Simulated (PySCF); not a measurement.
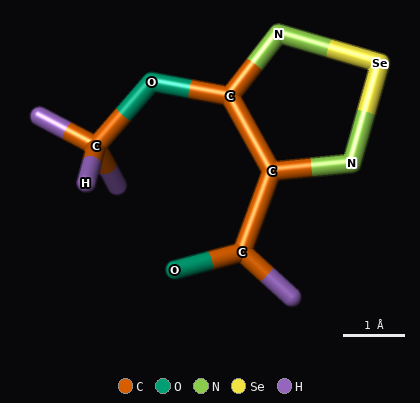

*The structure (stick view, seen at a tilt).*

Bond lengths as drawn: C–C 1.45 to 1.46 Å, C–H 1.09 to 1.10 Å, C–N 1.32 Å, C–O 1.21 to 1.42 Å and N–Se 1.74 to 1.76 Å.

**Run report: C₄H₄N₂O₂Se, NMR shielding calculation**

C₄H₄N₂O₂Se, SMILES COc1n[se]nc1C=O, computed with GIAO BHandHLYP/pcSseg-1 NMR shielding, non-relativistic, IEF-PCM methanol (PySCF 2.14.0).

The geometry comes from this level: GFN2-xTB. Figures and captions count atoms from 1; the log counts them from 0 in places.

What the program printed:
```
coarse grid: 58544 points
cycle   1  E = -2815.5370362101  dE =  1.112e+00  |g| = 1.085e+00  |ddm| = 3.841e+00
cycle   2  E = -2815.4243832032  dE =  1.127e-01  |g| = 1.307e+00  |ddm| = 1.951e+00
cycle   3  E = -2815.7120987540  dE = -2.877e-01  |g| = 1.914e-01  |ddm| = 1.346e+00
cycle   4  E = -2815.7179119415  dE = -5.813e-03  |g| = 7.684e-02  |ddm| = 1.835e-01
cycle   5  E = -2815.7188509544  dE = -9.390e-04  |g| = 1.929e-02  |ddm| = 7.495e-02
cycle   6  E = -2815.7189312945  dE = -8.034e-05  |g| = 9.086e-03  |ddm| = 2.141e-02
cycle   7  E = -2815.7189526514  dE = -2.136e-05  |g| = 2.990e-03  |ddm| = 1.133e-02
cycle   8  E = -2815.7189557583  dE = -3.107e-06  |g| = 1.014e-03  |ddm| = 5.137e-03
final grid: 123800 points
cycle   9  E = -2815.7189225489  dE = -3.201e-07  |g| = 1.057e-03  |ddm| = 2.520e-03
cycle  10  E = -2815.7189224316  dE =  1.173e-07  |g| = 1.402e-03  |ddm| = 1.972e-03
cycle  11  E = -2815.7189228386  dE = -4.070e-07  |g| = 1.676e-04  |ddm| = 1.128e-03
cycle  12  E = -2815.7189228483  dE = -9.675e-09  |g| = 8.108e-05  |ddm| = 2.108e-04
cycle  13  E = -2815.7189228533  dE = -4.959e-09  |g| = 2.791e-05  |ddm| = 2.684e-04
cycle  14  E = -2815.7189228535  dE = -2.137e-10  |g| = 5.434e-06  |ddm| = 5.044e-05
```

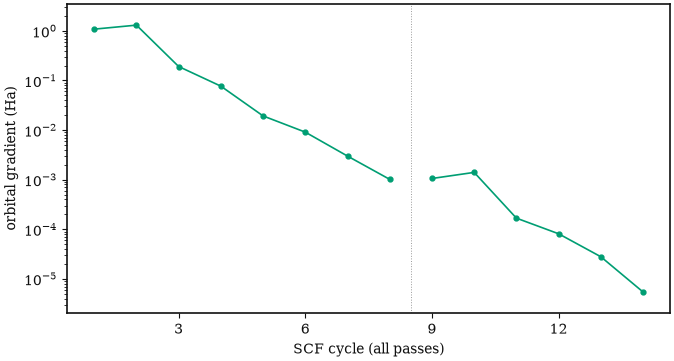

*Convergence of the self-consistent field: orbital gradient against the SCF cycle. The dotted line marks the change from a coarse to the final integration grid.*

The first 8 cycles use a coarse grid, the final grid takes over at cycle 9, and the field converges after 14 cycles in all.

```
converged SCF energy = -2815.7189228535

GIAO shielding tensors (ppm)
atom      isotropic    diamagn.    paramagn.     s11        s22        s33       span
  0 C      125.299     245.638    -120.339     98.528    101.670    175.700     77.172
  1 O      225.123     396.926    -171.804     74.589    273.919    326.861    252.272
  2 C       11.590     242.370    -230.780    -63.838     31.667     66.940    130.778
  3 N     -107.315     331.981    -439.296   -354.064   -141.438    173.557    527.621
  4 Se     530.236    2995.841   -2465.605   -184.528    860.401    914.835   1099.363
  5 N     -240.977     330.121    -571.098   -635.608   -289.023    201.699    837.307
  6 C       28.856     258.457    -229.601    -50.962     24.049    113.481    164.443
  7 C       -9.710     241.387    -251.098   -104.358    -17.548     92.775    197.133
  8 O     -306.338     404.108    -710.446   -919.107   -373.973    374.065   1293.172
  9 H       27.305      28.205      -0.900     22.794     25.992     33.128     10.335
 10 H       27.928      30.354      -2.426     25.085     25.707     32.991      7.906
 11 H       26.067      30.318      -4.251     20.690     25.811     31.699     11.009
 12 H       21.508      26.262      -4.754     17.816     22.038     24.670      6.854
```

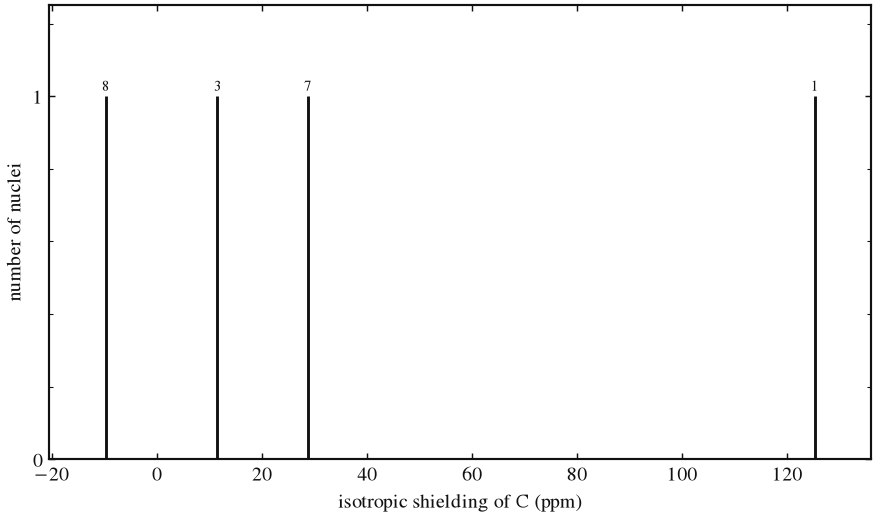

*Isotropic shieldings of the carbon nuclei in this fixed geometry, labelled by atom number; shielding grows to the right, so chemical shift grows to the left.*

The least shielded is C8 (−9.7 ppm), the most shielded C1 (125.3 ppm).

The run was set up as follows.

The input:
```
{"job": {"kind": "nmr", "xc": "BHandHLYP", "basis": "pcSseg-1", "solvent": "methanol", "pop": false}, "charge": 0, "multiplicity": 1}
C     -1.663832    -0.973359     0.035878
O     -1.252385     0.000598     0.979485
C     -0.161380     0.721769     0.788963
N     -0.064824     1.816171     1.515006
Se     1.402093     2.689794     1.103876
N      1.833151     1.506394    -0.093102
C      0.947515     0.523549    -0.126076
C      1.318829    -0.593831    -0.996851
O      0.915964    -1.728774    -0.950077
H     -2.656317    -1.278845     0.361705
H     -1.721540    -0.545447    -0.968455
H     -0.993468    -1.834262     0.020015
H      2.108162    -0.289609    -1.706098
```

The first line tells a small driver script what to run in PySCF; the rest is the geometry in Å.

Launched with:
```bash
OMP_NUM_THREADS=1 python <driver script> task.json out
```

Results in brief:

| quantity | value |
| --- | --- |
| outcome | converged |
| total energy | −2815.718923 hartree |
| HOMO | −8.19 eV |
| LUMO | −1.50 eV |
| dipole moment | 2.23 D |
| isotropic shielding, C | −9.7 to 125.3 ppm |
| isotropic shielding, O | −306.3 to 225.1 ppm |
| isotropic shielding, N | −241.0 to −107.3 ppm |
| isotropic shielding, Se | 530.2 ppm |
| isotropic shielding, H | 21.5 to 27.9 ppm |
| hardware | 1 CPU thread, shared host |
| wall time | 34 s |
| peak memory | 1 GiB |

Spin–orbit coupling is left out, which matters for the heavy atoms.

Hardware: one thread of Intel Xeon Platinum 8488C. The machine was shared with other jobs.
